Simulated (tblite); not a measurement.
**C7H15NOSi: geometry relaxation (part 1 of 2)**

The run: geometry relaxation of C7H15NOSi. Method and program: GFN2-xTB geometry optimisation, gas phase (tblite 0.8.0).

It belongs to a series of runs on one base structure; here: constitutional isomer.

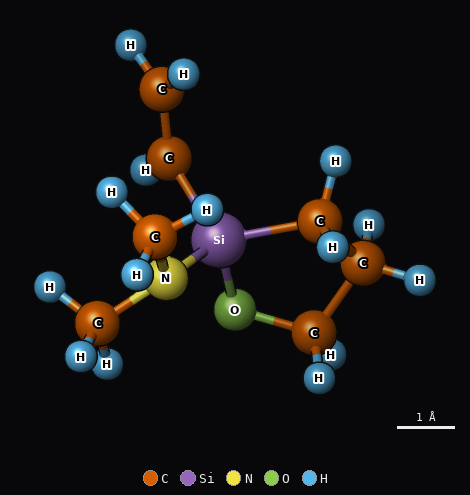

The starting structure (ball-and-stick view, seen at a tilt).

**Input file**
```
{"job": {"kind": "relax", "xc": "GFN2-xTB", "basis": "xTB"}, "charge": 0, "multiplicity": 1}
C     -0.626000     2.872800    -0.138000
C     -0.217600     1.896200    -0.952100
Si     0.190000     0.172700    -0.471600
N     -1.239100    -0.721300    -0.142900
C     -2.067800    -0.427200     1.047000
C     -2.129400    -1.162700    -1.226900
C      1.474500     0.011800     0.883300
C      2.708700    -0.430000     0.078800
C      2.193700    -1.284700    -1.103000
O      1.016300    -0.655600    -1.663500
H     -0.794200     2.730500     0.926500
H     -0.844500     3.861000    -0.536500
H     -0.082500     2.091300    -1.990200
H     -2.678000     0.467200     0.878200
H     -1.455700    -0.252400     1.935300
H     -2.734100    -1.262000     1.294700
H     -1.556700    -1.592200    -2.054100
H     -2.722100    -0.333900    -1.614300
H     -2.811100    -1.946000    -0.883000
H      1.668500     0.937600     1.440200
H      1.184400    -0.767900     1.600800
H      3.423900    -0.979400     0.689600
H      3.219000     0.462400    -0.307500
H      2.945900    -1.374100    -1.885000
H      1.922900    -2.289800    -0.773000
```

The first line tells a small driver script what to run in tblite; the rest is the geometry in Å.

Run on 1 CPU thread, shared host.

Run as:
```bash
OMP_NUM_THREADS=1 python <driver script> task.json out
```

**The program's output**
```
step      E/eV     max force
  0    -853.41436    2.112
  1    -853.52727    0.926
  2    -853.57061    0.734
  3    -853.59884    0.335
  4    -853.62154    0.318
  5    -853.63024    0.260
  6    -853.63874    0.198
  7    -853.64404    0.147
  8    -853.64812    0.121
  9    -853.65074    0.114
 10    -853.65270    0.091
 11    -853.65429    0.087
 12    -853.65593    0.077
 13    -853.65758    0.095
 14    -853.65898    0.081
 15    -853.66009    0.087
 16    -853.66114    0.083
 17    -853.66231    0.084
 18    -853.66347    0.094
 19    -853.66444    0.065
 20    -853.66524    0.072
 21    -853.66608    0.074
 22    -853.66698    0.081
 23    -853.66775    0.078
 24    -853.66831    0.052
 25    -853.66880    0.049
 26    -853.66939    0.077
 27    -853.67014    0.078
 28    -853.67094    0.062
 29    -853.67176    0.063
 30    -853.67261    0.072
 31    -853.67345    0.073
 32    -853.67409    0.046
 33    -853.67453    0.037
 34    -853.67491    0.052
 35    -853.67544    0.079
 36    -853.67616    0.089
 37    -853.67695    0.067
 38    -853.67760    0.064
 39    -853.67810    0.057
 40    -853.67851    0.055
 41    -853.67882    0.043
 42    -853.67901    0.021
 43    -853.67913    0.021
 44    -853.67924    0.029
 45    -853.67938    0.033
 46    -853.67951    0.025
 47    -853.67962    0.020
 48    -853.67974    0.025
 49    -853.67988    0.032
 50    -853.68005    0.036
 51    -853.68022    0.026
 52    -853.68034    0.023
 53    -853.68045    0.028
 54    -853.68057    0.023
 55    -853.68068    0.023
 56    -853.68078    0.020
 57    -853.68089    0.027
 58    -853.68108    0.039
 59    -853.68136    0.053
 60    -853.68171    0.049
 61    -853.68202    0.029
 62    -853.68219    0.026
 63    -853.68231    0.028
 64    -853.68244    0.027
 65    -853.68257    0.023
 66    -853.68267    0.019
 67    -853.68273    0.021
 68    -853.68278    0.019
 69    -853.68282    0.015
 70    -853.68286    0.014
 71    -853.68289    0.014
 72    -853.68293    0.014
 73    -853.68299    0.021
 74    -853.68306    0.022
 75    -853.68313    0.016
 76    -853.68318    0.013
 77    -853.68322    0.014
 78    -853.68325    0.011
 79    -853.68328    0.010
 80    -853.68332    0.014
 81    -853.68336    0.018
 82    -853.68341    0.020
 83    -853.68347    0.018
 84    -853.68353    0.017
 85    -853.68358    0.017
 86    -853.68362    0.019
 87    -853.68367    0.020
 88    -853.68373    0.017
 89    -853.68381    0.019
 90    -853.68388    0.019
 91    -853.68395    0.019
 92    -853.68401    0.017
 93    -853.68407    0.016
 94    -853.68413    0.013
 95    -853.68417    0.011
 96    -853.68420    0.011
 97    -853.68423    0.011
 98    -853.68425    0.011
 99    -853.68428    0.010
```

**Trajectory as extended XYZ (Å, eV, eV/Å), 9 of the 100 frames kept, from step=0 to step=99**
```
25
Properties=species:S:1:pos:R:3:forces:R:3 step=0 energy=-853.41436
C    -0.6260    2.8728   -0.1380   -0.0190  -0.2140  -0.5020
C    -0.2176    1.8962   -0.9521   -0.0820   1.2740   0.5440
Si    0.1900    0.1727   -0.4716    0.0690  -1.2300  -0.4370
N    -1.2391   -0.7213   -0.1429   -1.7940  -0.8610   0.7070
C    -2.0678   -0.4272    1.0470    0.5030   0.0710  -0.2560
C    -2.1294   -1.1627   -1.2269    0.5470  -0.0730   0.0070
C     1.4745    0.0118    0.8833    0.4280  -0.1590   0.4710
C     2.7087   -0.4300    0.0788   -0.3380   0.0320  -0.1140
C     2.1937   -1.2847   -1.1030   -0.4660   0.7520   0.0430
O     1.0163   -0.6556   -1.6635    0.7250  -0.0550   0.9720
H    -0.7942    2.7305    0.9265    0.1500  -0.0070  -0.3610
H    -0.8445    3.8610   -0.5365   -0.0200  -0.1880   0.2260
H    -0.0825    2.0913   -1.9902   -0.0560   0.4520  -0.5990
H    -2.6780    0.4672    0.8782   -0.0210  -0.0560  -0.0050
H    -1.4557   -0.2524    1.9353    0.1630   0.0430  -0.3220
H    -2.7341   -1.2620    1.2947    0.1630   0.0540  -0.3170
H    -1.5567   -1.5922   -2.0541    0.1340   0.2610   0.2220
H    -2.7221   -0.3339   -1.6143   -0.0930   0.1030  -0.0170
H    -2.8111   -1.9460   -0.8830    0.1140   0.1330   0.1890
H     1.6685    0.9376    1.4402   -0.0010  -0.3680  -0.1390
H     1.1844   -0.7679    1.6008    0.1910   0.2290  -0.1380
H     3.4239   -0.9794    0.6896   -0.0110  -0.1260  -0.0620
H     3.2190    0.4624   -0.3075   -0.1780  -0.2120  -0.0490
H     2.9459   -1.3741   -1.8850   -0.0340   0.0990  -0.1580
H     1.9229   -2.2898   -0.7730   -0.0750   0.0470   0.0950
25
Properties=species:S:1:pos:R:3:forces:R:3 step=12 energy=-853.65593
C    -0.6279    2.8695   -0.1750   -0.0050  -0.0160  -0.0290
C    -0.1939    1.9221   -0.9940    0.0470  -0.0440  -0.0070
Si    0.1530    0.1349   -0.4570    0.0270   0.0500  -0.0040
N    -1.2852   -0.7736   -0.1130    0.0210  -0.0570   0.0280
C    -2.0688   -0.4251    1.0467    0.0140   0.0250   0.0080
C    -2.1254   -1.1715   -1.2207    0.0150   0.0040  -0.0180
C     1.4733   -0.0224    0.9092   -0.0600   0.0160   0.0070
C     2.6922   -0.4356    0.0867   -0.0190   0.0280   0.0220
C     2.1778   -1.2591   -1.0903   -0.0210   0.0160  -0.0150
O     1.0202   -0.6505   -1.6125   -0.0330   0.0050   0.0270
H    -0.7614    2.6945    0.8822    0.0070   0.0000  -0.0700
H    -0.8657    3.8659   -0.5209    0.0050  -0.0340   0.0400
H    -0.0830    2.1730   -2.0441   -0.0010  -0.0400   0.0450
H    -2.6798    0.4666    0.8716   -0.0340   0.0680   0.0150
H    -1.4049   -0.2375    1.8844    0.0070   0.0400   0.0480
H    -2.7372   -1.2505    1.2983    0.0090  -0.0300   0.0190
H    -1.5005   -1.5492   -2.0237    0.0240   0.0330  -0.0320
H    -2.7247   -0.3355   -1.5969   -0.0220   0.0320  -0.0400
H    -2.8107   -1.9578   -0.8984    0.0390  -0.0490   0.0200
H     1.6680    0.9018    1.4475   -0.0060  -0.0450   0.0300
H     1.2323   -0.7917    1.6417   -0.0190   0.0060  -0.0310
H     3.4208   -1.0021    0.6656    0.0190  -0.0250   0.0070
H     3.1826    0.4554   -0.3057   -0.0130   0.0450  -0.0090
H     2.9133   -1.3278   -1.8943    0.0130   0.0050  -0.0410
H     1.9246   -2.2698   -0.7547   -0.0140  -0.0320  -0.0220
25
Properties=species:S:1:pos:R:3:forces:R:3 step=25 energy=-853.66880
C    -0.6231    2.8537   -0.1953   -0.0050   0.0040  -0.0220
C    -0.1775    1.9108   -1.0109    0.0160  -0.0100   0.0000
Si    0.1505    0.1393   -0.4484    0.0050  -0.0370   0.0320
N    -1.2860   -0.7615   -0.0923   -0.0080   0.0080  -0.0070
C    -2.0707   -0.3994    1.0632   -0.0080   0.0000  -0.0070
C    -2.1040   -1.1662   -1.2143   -0.0140  -0.0060   0.0120
C     1.4540   -0.0452    0.9215    0.0330  -0.0180  -0.0040
C     2.6738   -0.4322    0.0876    0.0230  -0.0080  -0.0220
C     2.1679   -1.2480   -1.1009    0.0150  -0.0130  -0.0010
O     0.9989   -0.6532   -1.6081    0.0000  -0.0080  -0.0140
H    -0.7584    2.6643    0.8570   -0.0170   0.0260   0.0070
H    -0.8657    3.8494   -0.5307   -0.0060   0.0480  -0.0090
H    -0.0552    2.1416   -2.0617   -0.0110   0.0470  -0.0070
H    -2.6950    0.4842    0.8786    0.0090  -0.0070  -0.0050
H    -1.4023   -0.1862    1.8938   -0.0370   0.0100   0.0000
H    -2.7249   -1.2314    1.3340    0.0080   0.0110   0.0100
H    -1.4502   -1.4866   -2.0210   -0.0400   0.0110  -0.0010
H    -2.7394   -0.3481   -1.5760    0.0050  -0.0180   0.0100
H    -2.7483   -1.9967   -0.9176    0.0130  -0.0160   0.0000
H     1.6538    0.8544    1.4963   -0.0190  -0.0060   0.0170
H     1.2004   -0.8393    1.6217    0.0160  -0.0230  -0.0090
H     3.4178   -0.9943    0.6527   -0.0030   0.0000  -0.0010
H     3.1427    0.4734   -0.3002    0.0000   0.0180   0.0210
H     2.8986   -1.2892   -1.9131    0.0110  -0.0060   0.0190
H     1.9317   -2.2694   -0.7828    0.0120  -0.0070  -0.0180
25
Properties=species:S:1:pos:R:3:forces:R:3 step=37 energy=-853.67695
C    -0.6275    2.8705   -0.2155   -0.0140  -0.0110  -0.0130
C    -0.1651    1.9161   -1.0083    0.0300  -0.0360   0.0060
Si    0.1534    0.1388   -0.4400    0.0420  -0.0400   0.0330
N    -1.2896   -0.7502   -0.0794   -0.0190   0.0400  -0.0280
C    -2.0836   -0.3721    1.0654   -0.0100   0.0030  -0.0120
C    -2.1061   -1.1750   -1.1952   -0.0230  -0.0080   0.0020
C     1.4545   -0.0951    0.9279   -0.0160   0.0120   0.0200
C     2.6813   -0.4352    0.0848   -0.0110   0.0270   0.0280
C     2.1835   -1.2399   -1.1143    0.0240   0.0170   0.0230
O     0.9992   -0.6577   -1.6031    0.0060  -0.0230   0.0010
H    -0.7946    2.7020    0.8352    0.0010  -0.0060   0.0300
H    -0.8589    3.8617   -0.5719   -0.0040   0.0440  -0.0170
H    -0.0233    2.1471   -2.0575    0.0140  -0.0030   0.0000
H    -2.7246    0.4927    0.8552   -0.0040   0.0220  -0.0330
H    -1.4312   -0.1194    1.8970    0.0210  -0.0180  -0.0200
H    -2.7249   -1.2065    1.3561    0.0000  -0.0250   0.0100
H    -1.4584   -1.4340   -2.0285   -0.0180  -0.0110   0.0350
H    -2.7974   -0.3877   -1.5207    0.0120   0.0020   0.0150
H    -2.6938   -2.0492   -0.9064    0.0000  -0.0190  -0.0010
H     1.6357    0.7741    1.5537    0.0250  -0.0100  -0.0070
H     1.2027   -0.9295    1.5821    0.0020   0.0070  -0.0170
H     3.4395   -0.9897    0.6388   -0.0070  -0.0080  -0.0140
H     3.1272    0.4898   -0.2837    0.0030   0.0100   0.0010
H     2.9143   -1.2544   -1.9275   -0.0170   0.0140  -0.0120
H     1.9768   -2.2729   -0.8110   -0.0390   0.0220  -0.0300
25
Properties=species:S:1:pos:R:3:forces:R:3 step=50 energy=-853.68005
C    -0.6265    2.8745   -0.2252   -0.0080   0.0030   0.0000
C    -0.1434    1.9123   -0.9967   -0.0030   0.0170   0.0030
Si    0.1556    0.1330   -0.4254   -0.0270   0.0140  -0.0190
N    -1.2985   -0.7421   -0.0808   -0.0050   0.0040   0.0130
C    -2.0925   -0.3557    1.0600   -0.0080   0.0030   0.0040
C    -2.1166   -1.1881   -1.1860    0.0030   0.0030   0.0120
C     1.4558   -0.1173    0.9392    0.0030  -0.0050  -0.0060
C     2.6817   -0.4322    0.0869    0.0150  -0.0120  -0.0120
C     2.1883   -1.2231   -1.1232    0.0030  -0.0030  -0.0120
O     0.9954   -0.6507   -1.5999   -0.0030   0.0030   0.0070
H    -0.8151    2.7182    0.8250   -0.0050   0.0000  -0.0150
H    -0.8516    3.8623   -0.5999    0.0150  -0.0060   0.0130
H     0.0227    2.1359   -2.0445    0.0090  -0.0070   0.0070
H    -2.7404    0.5016    0.8365    0.0090  -0.0020  -0.0080
H    -1.4362   -0.0868    1.8833   -0.0100  -0.0090  -0.0020
H    -2.7259   -1.1922    1.3650    0.0090   0.0060   0.0060
H    -1.4735   -1.4299   -2.0264    0.0000  -0.0150  -0.0020
H    -2.8314   -0.4175   -1.4980    0.0050   0.0080  -0.0100
H    -2.6779   -2.0780   -0.8912    0.0000  -0.0090   0.0040
H     1.6407    0.7357    1.5847   -0.0090   0.0160   0.0060
H     1.2104   -0.9689    1.5715   -0.0110  -0.0120   0.0160
H     3.4469   -0.9903    0.6264    0.0060  -0.0130   0.0090
H     3.1193    0.5028   -0.2665   -0.0030   0.0020  -0.0110
H     2.9147   -1.2161   -1.9399    0.0050   0.0100  -0.0130
H     1.9873   -2.2630   -0.8421    0.0110   0.0040   0.0100
```

Cost: the GFN2-xTB geometry optimisation behind this (25 atoms in its input) took 0.91 s on one thread of Arm Neoverse V2, with a peak memory of 0.19 GiB. The machine was shared, so the time is rough.
